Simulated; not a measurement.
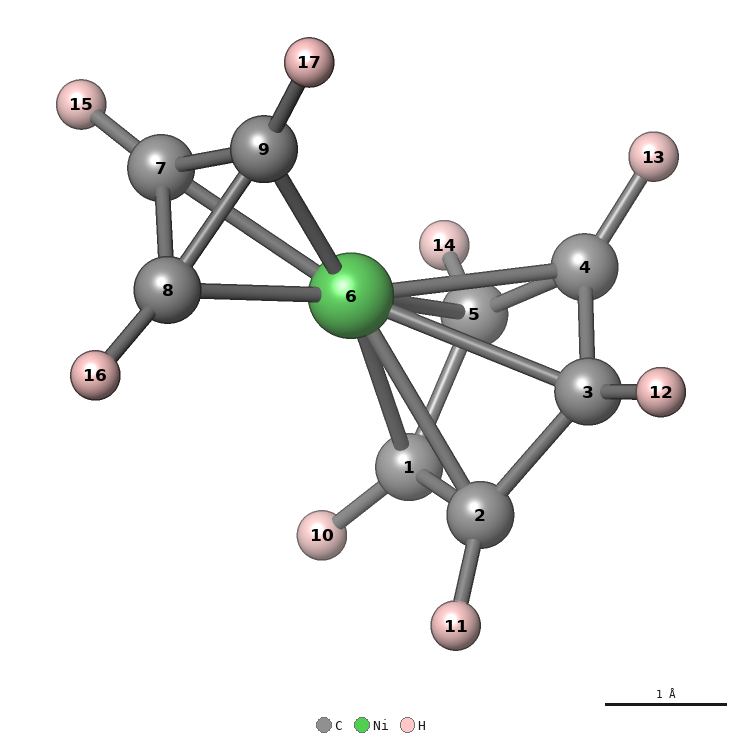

Orthographic view. Depth is shown by fading: the farther an atom, the more it takes the colour of the background. The species is neutral and a spin singlet. The computed structure is the end point of a PBE0-D4/def2-TZVP optimisation. No frequency run is at hand to confirm it as a minimum. Other spin states may lie lower.

List the bonded neighbours of every atom.

C1: C2, C5, Ni6, H10
C2: C1, C3, Ni6, H11
C3: C2, C4, Ni6, H12
C4: C3, C5, Ni6, H13
C5: C1, C4, Ni6, H14
Ni6: C1, C2, C3, C4, C5, C7, C8, C9
C7: Ni6, C8, C9, H15
C8: Ni6, C7, C9, H16
C9: Ni6, C7, C8, H17
(terminal hydrogens appear only as neighbours)

The PBE0-D4/def2-TZVP relaxation behind this took 22 s of wall time on one NVIDIA H100 GPU, with 4 threads of AMD EPYC 7R13. Shared host and GPU; development build.
